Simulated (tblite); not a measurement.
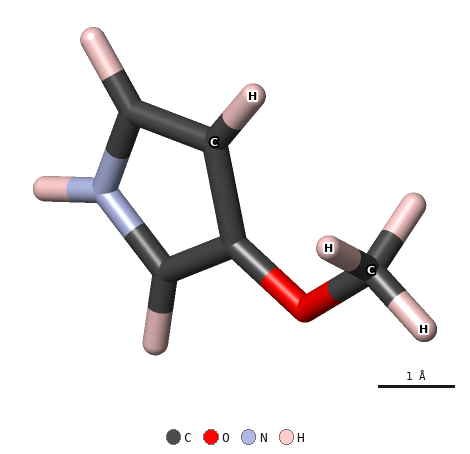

The structure as given in the input (stick view, seen at a tilt).

**Geometry relaxation of C5H7NO**

System: C5H7NO, SMILES COc1cc[nH]c1.
Method: GFN2-xTB geometry optimisation, gas phase (tblite 0.8.0).

The input
```
{"job": {"xc": "GFN2-xTB", "basis": "xTB", "kind": "relax"}, "charge": 0, "multiplicity": 1}
C      2.343000     0.107600     0.355400
O      1.435300    -0.542100    -0.541100
C      0.147100    -0.267600    -0.307200
C     -0.492700     0.576000     0.637100
C     -1.851200     0.487400     0.426500
N     -2.059200    -0.361400    -0.640700
C     -0.845600    -0.821200    -1.092400
H      2.163900    -0.189500     1.397900
H      3.357700    -0.191100     0.090400
H      2.262400     1.197800     0.257000
H     -0.028100     1.162500     1.416000
H     -2.689100     0.959300     0.918900
H     -2.960700    -0.606500    -1.015700
H     -0.783700    -1.511800    -1.924200
```

The first line tells a small driver script what to run in tblite; the rest is the geometry in Å.

Machine: 1 CPU thread, shared host.

Launched with:
```bash
OMP_NUM_THREADS=1 python <driver script> task.json out
```

Log
```
step      E/eV     max force
  0    -578.03988    1.781
  1    -578.09434    0.609
  2    -578.10704    0.224
  3    -578.11119    0.132
  4    -578.11353    0.110
  5    -578.11472    0.085
  6    -578.11554    0.066
  7    -578.11628    0.066
  8    -578.11678    0.048
  9    -578.11704    0.042
 10    -578.11718    0.031
 11    -578.11718    0.031
 12    -578.11723    0.026
 13    -578.11730    0.019
 14    -578.11733    0.020
 15    -578.11740    0.018
 16    -578.11744    0.016
 17    -578.11748    0.018
 18    -578.11750    0.016
 19    -578.11752    0.015
 20    -578.11754    0.017
 21    -578.11756    0.014
 22    -578.11758    0.011
 23    -578.11759    0.010
 24    -578.11760    0.011
 25    -578.11762    0.011
 26    -578.11763    0.010
 27    -578.11764    0.009
 28    -578.11765    0.007
 29    -578.11766    0.008
 30    -578.11766    0.005
 31    -578.11766    0.003
```

Trajectory as extended XYZ (Å, eV, eV/Å), 12 frames, from step=0 to step=31
```
14
Properties=species:S:1:pos:R:3:forces:R:3 step=0 energy=-578.03988
C     2.3430    0.1076    0.3554   -0.1420  -0.1500  -0.2440
O     1.4353   -0.5421   -0.5411    1.6230   0.3080   0.6660
C     0.1471   -0.2676   -0.3072   -1.5560   0.0220  -0.3460
C    -0.4927    0.5760    0.6371   -0.1370  -0.0300   0.1950
C    -1.8512    0.4874    0.4265    0.0240  -0.5830  -0.8500
N    -2.0592   -0.3614   -0.6407    0.5000   0.5310   0.7370
C    -0.8456   -0.8212   -1.0924   -0.4670   0.0010   0.0470
H     2.1639   -0.1895    1.3979   -0.1100   0.0670  -0.1630
H     3.3577   -0.1911    0.0904   -0.1420  -0.0890  -0.1650
H     2.2624    1.1978    0.2570   -0.0390  -0.1130   0.0760
H    -0.0281    1.1625    1.4160   -0.0700  -0.1450  -0.2200
H    -2.6891    0.9593    0.9189    0.3410  -0.0970  -0.0840
H    -2.9607   -0.6065   -1.0157    0.1160  -0.0070   0.0010
H    -0.7837   -1.5118   -1.9242    0.0570   0.2840   0.3500
14
Properties=species:S:1:pos:R:3:forces:R:3 step=2 energy=-578.10704
C     2.3419    0.1064    0.3528    0.1070   0.1160   0.1370
O     1.4599   -0.5351   -0.5265   -0.1740   0.0260   0.1070
C     0.1290   -0.2670   -0.3142    0.0390  -0.0070  -0.1280
C    -0.4982    0.5741    0.6407   -0.0150  -0.1850  -0.0890
C    -1.8506    0.4806    0.4147   -0.0090   0.0130  -0.0600
N    -2.0560   -0.3558   -0.6324   -0.0280   0.0080   0.0310
C    -0.8596   -0.8228   -1.0934   -0.0170   0.1000   0.1660
H     2.1611   -0.1876    1.3941   -0.0570   0.0550  -0.0190
H     3.3544   -0.1935    0.0859   -0.0450  -0.0700  -0.1260
H     2.2617    1.1954    0.2593    0.0050   0.0180   0.0810
H    -0.0296    1.1590    1.4106   -0.0270  -0.0640  -0.1020
H    -2.6786    0.9556    0.9155    0.2060  -0.0640  -0.0590
H    -2.9534   -0.6051   -1.0135    0.0250   0.0150   0.0160
H    -0.7826   -1.5048   -1.9156   -0.0110   0.0410   0.0470
14
Properties=species:S:1:pos:R:3:forces:R:3 step=5 energy=-578.11472
C     2.3454    0.1121    0.3588   -0.0460  -0.0050  -0.0120
O     1.4561   -0.5328   -0.5175    0.0460  -0.0130  -0.0110
C     0.1293   -0.2654   -0.3199    0.0150  -0.0120   0.0240
C    -0.4982    0.5640    0.6377    0.0020   0.0090  -0.0020
C    -1.8481    0.4806    0.4099    0.0180  -0.0190  -0.0100
N    -2.0581   -0.3560   -0.6313   -0.0010  -0.0090  -0.0120
C    -0.8627   -0.8212   -1.0888    0.0230  -0.0440  -0.0570
H     2.1571   -0.1831    1.3953    0.0070   0.0370   0.0650
H     3.3505   -0.1991    0.0757   -0.0480  -0.0200  -0.0460
H     2.2627    1.1990    0.2662    0.0300   0.0570   0.0550
H    -0.0319    1.1529    1.4014    0.0330  -0.0020  -0.0030
H    -2.6657    0.9532    0.9137   -0.0060   0.0520   0.0610
H    -2.9530   -0.6044   -1.0129   -0.0560  -0.0070  -0.0190
H    -0.7840   -1.5002   -1.9104   -0.0180  -0.0240  -0.0330
14
Properties=species:S:1:pos:R:3:forces:R:3 step=8 energy=-578.11678
C     2.3429    0.1149    0.3615    0.0080   0.0150   0.0230
O     1.4579   -0.5328   -0.5152   -0.0240   0.0250   0.0020
C     0.1300   -0.2678   -0.3212   -0.0140  -0.0390  -0.0150
C    -0.4973    0.5610    0.6359    0.0020   0.0140  -0.0080
C    -1.8469    0.4793    0.4081   -0.0340   0.0010   0.0180
N    -2.0591   -0.3580   -0.6334   -0.0200   0.0050  -0.0010
C    -0.8620   -0.8237   -1.0913   -0.0300  -0.0150  -0.0230
H     2.1568   -0.1767    1.4020    0.0260   0.0190  -0.0170
H     3.3429   -0.2032    0.0671   -0.0180   0.0170   0.0260
H     2.2666    1.2055    0.2753    0.0100  -0.0300   0.0090
H    -0.0287    1.1502    1.3975    0.0260   0.0030   0.0090
H    -2.6597    0.9576    0.9193    0.0280  -0.0030  -0.0040
H    -2.9576   -0.6044   -1.0143    0.0450   0.0110   0.0120
H    -0.7866   -1.5023   -1.9135   -0.0060  -0.0240  -0.0300
14
Properties=species:S:1:pos:R:3:forces:R:3 step=11 energy=-578.11718
C     2.3423    0.1159    0.3628   -0.0040   0.0000  -0.0010
O     1.4576   -0.5316   -0.5149   -0.0220   0.0160   0.0040
C     0.1290   -0.2702   -0.3218   -0.0230   0.0010  -0.0030
C    -0.4974    0.5612    0.6349    0.0180  -0.0050  -0.0040
C    -1.8474    0.4787    0.4085    0.0070  -0.0010   0.0030
N    -2.0595   -0.3581   -0.6338   -0.0010   0.0090   0.0110
C    -0.8632   -0.8251   -1.0931   -0.0010  -0.0070  -0.0020
H     2.1583   -0.1744    1.4031    0.0110  -0.0010   0.0040
H     3.3404   -0.2031    0.0668    0.0160   0.0100   0.0230
H     2.2680    1.2057    0.2777   -0.0010   0.0010  -0.0030
H    -0.0265    1.1499    1.3973    0.0020  -0.0200  -0.0230
H    -2.6577    0.9588    0.9207    0.0080  -0.0040  -0.0060
H    -2.9571   -0.6040   -1.0143    0.0020   0.0020  -0.0020
H    -0.7876   -1.5042   -1.9160   -0.0140  -0.0010  -0.0020
14
Properties=species:S:1:pos:R:3:forces:R:3 step=14 energy=-578.11733
C     2.3421    0.1160    0.3629    0.0010   0.0050   0.0060
O     1.4563   -0.5305   -0.5148    0.0180  -0.0050  -0.0070
C     0.1279   -0.2704   -0.3222    0.0110  -0.0050  -0.0050
C    -0.4969    0.5606    0.6344   -0.0110  -0.0030  -0.0040
C    -1.8468    0.4787    0.4088   -0.0030  -0.0020  -0.0020
N    -2.0596   -0.3577   -0.6333   -0.0040  -0.0040  -0.0030
C    -0.8640   -0.8256   -1.0932   -0.0070  -0.0040  -0.0040
H     2.1592   -0.1744    1.4034    0.0020   0.0020   0.0020
H     3.3415   -0.2021    0.0689   -0.0040   0.0070   0.0100
H     2.2680    1.2058    0.2776    0.0000   0.0020   0.0020
H    -0.0257    1.1484    1.3958    0.0190   0.0000   0.0040
H    -2.6571    0.9586    0.9203   -0.0020   0.0050   0.0050
H    -2.9568   -0.6037   -1.0144   -0.0050   0.0040   0.0010
H    -0.7890   -1.5045   -1.9163   -0.0140  -0.0020  -0.0030
14
Properties=species:S:1:pos:R:3:forces:R:3 step=16 energy=-578.11744
C     2.3419    0.1167    0.3636    0.0000   0.0030   0.0020
O     1.4571   -0.5298   -0.5154    0.0070  -0.0080  -0.0010
C     0.1277   -0.2712   -0.3234    0.0140   0.0020   0.0060
C    -0.4968    0.5599    0.6338    0.0030  -0.0050  -0.0060
C    -1.8469    0.4785    0.4088    0.0130   0.0010   0.0010
N    -2.0602   -0.3577   -0.6331    0.0000  -0.0050  -0.0020
C    -0.8651   -0.8263   -1.0936    0.0080  -0.0040  -0.0080
H     2.1603   -0.1742    1.4041   -0.0130   0.0040   0.0040
H     3.3422   -0.2004    0.0721   -0.0010   0.0010  -0.0060
H     2.2678    1.2063    0.2776   -0.0030   0.0070   0.0070
H    -0.0229    1.1469    1.3945    0.0050  -0.0020  -0.0010
H    -2.6566    0.9590    0.9204   -0.0070   0.0070   0.0080
H    -2.9573   -0.6030   -1.0144   -0.0160   0.0010  -0.0020
H    -0.7920   -1.5050   -1.9171   -0.0100  -0.0020  -0.0010
14
Properties=species:S:1:pos:R:3:forces:R:3 step=19 energy=-578.11752
C     2.3418    0.1175    0.3643   -0.0010   0.0010   0.0010
O     1.4583   -0.5301   -0.5157   -0.0030   0.0000   0.0050
C     0.1286   -0.2721   -0.3243   -0.0060  -0.0040  -0.0040
C    -0.4960    0.5591    0.6329    0.0050  -0.0010  -0.0010
C    -1.8464    0.4785    0.4089    0.0010  -0.0010  -0.0010
N    -2.0605   -0.3582   -0.6331    0.0020   0.0040   0.0050
C    -0.8652   -0.8268   -1.0942   -0.0030   0.0010  -0.0010
H     2.1594   -0.1735    1.4048   -0.0120   0.0040  -0.0020
H     3.3426   -0.1991    0.0736   -0.0010   0.0020  -0.0050
H     2.2673    1.2072    0.2784   -0.0050  -0.0010   0.0050
H    -0.0205    1.1455    1.3933   -0.0020  -0.0020  -0.0030
H    -2.6563    0.9597    0.9210    0.0140  -0.0050  -0.0040
H    -2.9586   -0.6023   -1.0144    0.0110   0.0040   0.0060
H    -0.7950   -1.5057   -1.9179    0.0000  -0.0010   0.0000
14
Properties=species:S:1:pos:R:3:forces:R:3 step=22 energy=-578.11758
C     2.3414    0.1182    0.3650   -0.0080  -0.0010  -0.0010
O     1.4589   -0.5306   -0.5152    0.0000  -0.0010  -0.0070
C     0.1289   -0.2733   -0.3254   -0.0010  -0.0020  -0.0020
C    -0.4947    0.5581    0.6320   -0.0010   0.0010   0.0020
C    -1.8451    0.4784    0.4088    0.0020  -0.0010  -0.0010
N    -2.0602   -0.3582   -0.6326    0.0050   0.0020  -0.0020
C    -0.8655   -0.8273   -1.0950   -0.0020  -0.0010   0.0020
H     2.1565   -0.1723    1.4052    0.0010  -0.0010  -0.0010
H     3.3424   -0.1977    0.0740   -0.0080   0.0040   0.0070
H     2.2659    1.2081    0.2799   -0.0050  -0.0030  -0.0040
H    -0.0188    1.1440    1.3921    0.0030   0.0040   0.0050
H    -2.6542    0.9598    0.9213    0.0050   0.0010   0.0020
H    -2.9586   -0.6010   -1.0136    0.0040   0.0010   0.0010
H    -0.7977   -1.5065   -1.9185    0.0050  -0.0020  -0.0010
14
Properties=species:S:1:pos:R:3:forces:R:3 step=25 energy=-578.11762
C     2.3398    0.1185    0.3652   -0.0010   0.0000  -0.0010
O     1.4590   -0.5310   -0.5161    0.0000   0.0000  -0.0020
C     0.1290   -0.2741   -0.3262    0.0060   0.0030   0.0050
C    -0.4936    0.5576    0.6317    0.0060  -0.0010   0.0000
C    -1.8439    0.4782    0.4089    0.0040   0.0030   0.0030
N    -2.0596   -0.3579   -0.6326   -0.0040  -0.0010  -0.0020
C    -0.8658   -0.8279   -1.0954    0.0080  -0.0010  -0.0010
H     2.1548   -0.1718    1.4053   -0.0040  -0.0050   0.0010
H     3.3412   -0.1963    0.0753    0.0030  -0.0010   0.0030
H     2.2642    1.2081    0.2802   -0.0090   0.0020  -0.0060
H    -0.0174    1.1436    1.3919    0.0010  -0.0020  -0.0020
H    -2.6521    0.9599    0.9218   -0.0050   0.0050   0.0060
H    -2.9580   -0.6002   -1.0129   -0.0100  -0.0030  -0.0040
H    -0.7983   -1.5072   -1.9190    0.0040   0.0010   0.0010
14
Properties=species:S:1:pos:R:3:forces:R:3 step=28 energy=-578.11765
C     2.3385    0.1187    0.3652    0.0060   0.0010   0.0010
O     1.4593   -0.5315   -0.5170    0.0020   0.0000   0.0030
C     0.1296   -0.2747   -0.3267   -0.0020  -0.0010  -0.0020
C    -0.4923    0.5571    0.6315   -0.0040   0.0000  -0.0010
C    -1.8427    0.4783    0.4091   -0.0040   0.0000  -0.0010
N    -2.0593   -0.3576   -0.6327   -0.0010   0.0000   0.0030
C    -0.8654   -0.8283   -1.0956   -0.0050   0.0030   0.0010
H     2.1528   -0.1718    1.4053   -0.0050  -0.0020  -0.0040
H     3.3405   -0.1953    0.0768    0.0060   0.0000   0.0020
H     2.2616    1.2083    0.2797   -0.0050  -0.0010  -0.0030
H    -0.0161    1.1431    1.3916    0.0020  -0.0020  -0.0020
H    -2.6507    0.9605    0.9227    0.0030  -0.0010  -0.0020
H    -2.9583   -0.5997   -1.0127    0.0040   0.0000   0.0010
H    -0.7982   -1.5077   -1.9193    0.0030   0.0030   0.0030
14
Properties=species:S:1:pos:R:3:forces:R:3 step=31 energy=-578.11766
C     2.3383    0.1188    0.3653   -0.0010  -0.0020  -0.0010
O     1.4596   -0.5318   -0.5173    0.0000  -0.0030   0.0000
C     0.1298   -0.2749   -0.3270   -0.0010   0.0010   0.0000
C    -0.4919    0.5569    0.6313   -0.0010   0.0010   0.0000
C    -1.8424    0.4785    0.4091    0.0000   0.0000   0.0000
N    -2.0593   -0.3575   -0.6325    0.0000  -0.0010   0.0000
C    -0.8655   -0.8282   -1.0957    0.0010   0.0010   0.0000
H     2.1513   -0.1721    1.4049    0.0000   0.0010  -0.0010
H     3.3408   -0.1948    0.0778    0.0010   0.0030   0.0010
H     2.2597    1.2083    0.2791    0.0010  -0.0020   0.0010
H    -0.0152    1.1426    1.3912    0.0010   0.0000   0.0010
H    -2.6499    0.9608    0.9232   -0.0010   0.0000  -0.0010
H    -2.9582   -0.5995   -1.0125    0.0020   0.0000   0.0010
H    -0.7978   -1.5076   -1.9191    0.0000   0.0010   0.0000
```

Key numbers

```tsv
quantity	value
outcome	converged
total energy	−578.1177 eV
peak memory	0.18 GiB
```

The GFN2-xTB geometry optimisation behind this (14 atoms in its input) took 0.12 s of wall time on one thread of Intel Xeon 6975P-C. The machine was shared with other jobs, which can slow a run.
